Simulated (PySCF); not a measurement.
Run report: C7H13FO, NMR shielding calculation

System: C7H13FO.
Method: GIAO PBE0/6-31G* NMR shielding, non-relativistic, gas phase (PySCF 2.14.0).

The geometry comes from this level: GFN2-xTB. Figures and captions count atoms from 1; the log counts them from 0 in places.

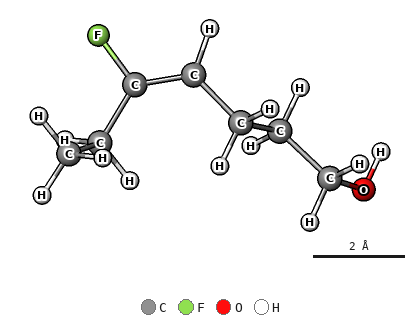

The structure (ball-and-stick view, seen at a tilt).

Input file:
```
{"job": {"xc": "PBE0", "basis": "6-31G*", "kind": "nmr", "pop": false}, "charge": 0, "multiplicity": 1}
C     -3.253899    -0.455047     0.121421
C     -2.134118    -0.401774    -0.920779
C     -1.458796     0.931336    -0.912928
F     -2.163115     1.868985    -1.606384
C     -0.336695     1.314408    -0.325833
C      0.579957     0.437231     0.464457
C      1.843635     0.115418    -0.339774
C      2.821444    -0.744538     0.462258
O      3.952431    -1.120661    -0.285090
H     -2.848491    -0.316695     1.121236
H     -3.981345     0.330763    -0.067618
H     -3.761903    -1.415242     0.079554
H     -2.559587    -0.560413    -1.914365
H     -1.403946    -1.186998    -0.729077
H     -0.022791     2.341729    -0.449289
H      0.866922     0.957746     1.381602
H      0.083314    -0.490515     0.747112
H      1.570054    -0.416995    -1.252981
H      2.336245     1.047720    -0.630756
H      2.344817    -1.682681     0.756698
H      3.122908    -0.209430     1.375725
H      4.392549    -0.324959    -0.604619
```

The first line tells a small driver script what to run in PySCF; the rest is the geometry in Å.

Machine: 1 CPU thread, shared host.

Launched with:
```bash
OMP_NUM_THREADS=1 python <driver script> task.json out
```

What the program printed:
```
coarse grid: 17840 points
cycle   1  E = -449.0235840962  dE =  9.979e-01  |g| = 7.942e-01  |ddm| = 4.064e+00
cycle   2  E = -448.9542591774  dE =  6.932e-02  |g| = 1.022e+00  |ddm| = 1.493e+00
cycle   3  E = -449.1492040815  dE = -1.949e-01  |g| = 9.938e-02  |ddm| = 8.803e-01
cycle   4  E = -449.1512874953  dE = -2.083e-03  |g| = 3.534e-02  |ddm| = 1.250e-01
cycle   5  E = -449.1515686589  dE = -2.812e-04  |g| = 1.221e-02  |ddm| = 3.980e-02
cycle   6  E = -449.1516011417  dE = -3.248e-05  |g| = 4.227e-03  |ddm| = 1.470e-02
cycle   7  E = -449.1516054341  dE = -4.292e-06  |g| = 8.615e-04  |ddm| = 4.440e-03
final grid: 171104 points
cycle   8  E = -449.0867837994  dE = -4.135e-05  |g| = 1.191e-02  |ddm| = 2.751e-02
cycle   9  E = -449.0867628510  dE =  2.095e-05  |g| = 1.598e-02  |ddm| = 2.440e-02
cycle  10  E = -449.0868167991  dE = -5.395e-05  |g| = 1.574e-03  |ddm| = 1.401e-02
cycle  11  E = -449.0868172993  dE = -5.002e-07  |g| = 2.687e-04  |ddm| = 1.606e-03
cycle  12  E = -449.0868173112  dE = -1.199e-08  |g| = 1.480e-04  |ddm| = 3.678e-04
cycle  13  E = -449.0868173165  dE = -5.299e-09  |g| = 3.446e-05  |ddm| = 1.571e-04
cycle  14  E = -449.0868173168  dE = -2.765e-10  |g| = 9.463e-06  |ddm| = 4.176e-05
```

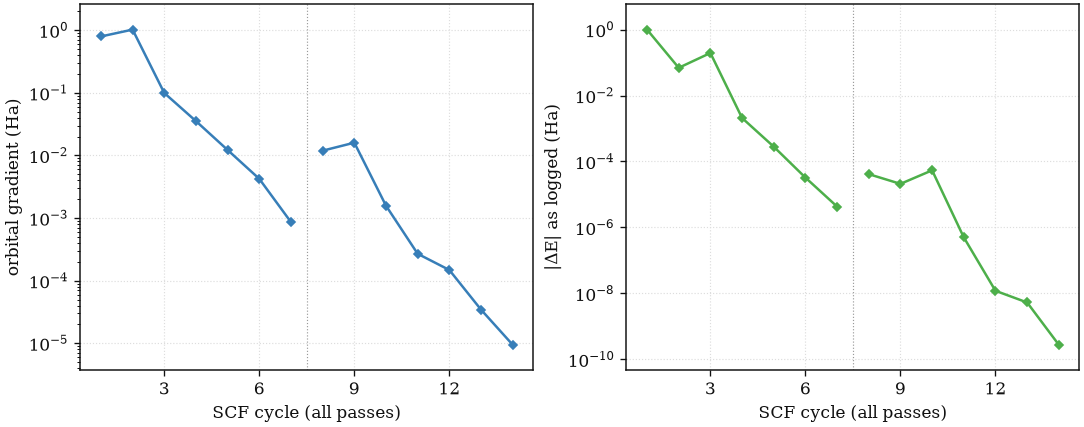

Convergence of the self-consistent field: orbital gradient and size of the energy change against the SCF cycle. The dotted line marks the change from a coarse to the final integration grid. The first 7 cycles use a coarse grid, the final grid takes over at cycle 8, and the field converges after 14 cycles in all.

```
converged SCF energy = -449.0868173168

GIAO shielding tensors (ppm)
atom      isotropic    diamagn.    paramagn.     s11        s22        s33       span
  0 C      181.208     246.010     -64.803    167.753    180.680    195.189     27.436
  1 C      171.723     250.852     -79.129    162.901    169.984    182.284     19.383
  2 C       38.600     247.775    -209.175    -50.294     80.861     85.232    135.526
  3 F      290.448     471.336    -180.888    215.073    309.968    346.302    131.229
  4 C       94.764     257.503    -162.739     14.074    109.454    160.763    146.690
  5 C      171.606     249.373     -77.767    161.233    171.736    181.849     20.616
  6 C      157.856     245.315     -87.459    134.455    155.940    183.174     48.720
  7 C      132.303     245.092    -112.789    101.910    124.153    170.847     68.937
  8 O      294.842     384.488     -89.646    257.702    289.126    337.698     79.996
  9 H       31.364      29.552       1.811     26.939     30.977     36.174      9.235
 10 H       30.963      28.639       2.324     26.566     29.814     36.510      9.944
 11 H       31.281      28.751       2.530     27.044     28.535     38.265     11.221
 12 H       30.299      30.553      -0.255     26.606     28.840     35.449      8.842
 13 H       29.914      33.514      -3.600     25.512     30.108     34.121      8.608
 14 H       27.391      30.923      -3.532     24.502     27.624     30.047      5.545
 15 H       30.558      32.257      -1.700     26.012     30.063     35.598      9.585
 16 H       30.544      34.395      -3.851     25.722     30.952     34.958      9.236
 17 H       30.601      31.463      -0.863     26.803     31.681     33.318      6.514
 18 H       30.977      32.053      -1.076     27.216     31.350     34.365      7.150
 19 H       28.594      29.376      -0.781     24.005     30.383     31.394      7.390
 20 H       28.457      29.885      -1.428     23.410     30.294     31.666      8.257
 21 H       32.671      27.869       4.802     24.447     30.701     42.864     18.416
```

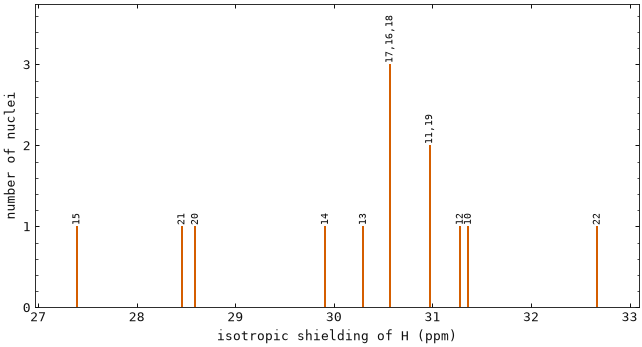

Isotropic shieldings of the hydrogen nuclei in this fixed geometry, labelled by atom number; shielding grows to the right, so chemical shift grows to the left. The least shielded is H15 (27.4 ppm), the most shielded H22 (32.7 ppm).

Summary:

```tsv
quantity	value
outcome	converged
total energy	−449.086817 hartree
HOMO	−6.56 eV
LUMO	1.03 eV
dipole moment	0.85 D
isotropic shielding, C	38.6 to 181.2 ppm
isotropic shielding, F	290.4 ppm
isotropic shielding, O	294.8 ppm
isotropic shielding, H	27.4 to 32.7 ppm
wall time	22 s
peak memory	0.78 GiB
```

Hardware: one thread of Arm Neoverse V2. The machine was shared with other jobs.
